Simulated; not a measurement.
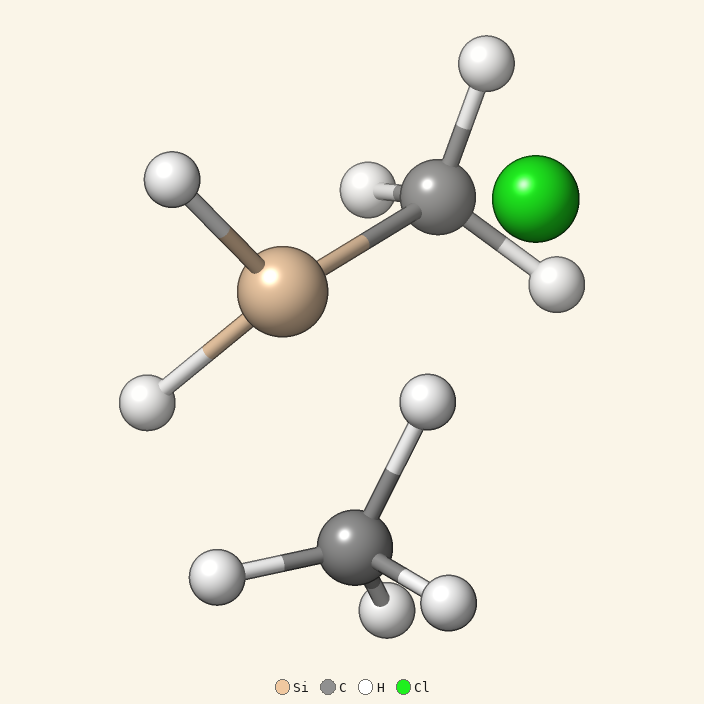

The computed structure is the end point of a PBE0-D4/def2-TZVP saddle-point search. Properties computed with RHF-CCSD(T), frozen core/def2-SVP.

Computed properties:

The species is C2H9ClSi.
- T1 diagnostic: 0.010

Time and hardware: the CCSD(T)/def2-SVP run behind this (13 atoms in its input) took 2.5 s (wall time) on 8 threads of Arm Neoverse V2. The host was shared with other jobs. The program was a development build.
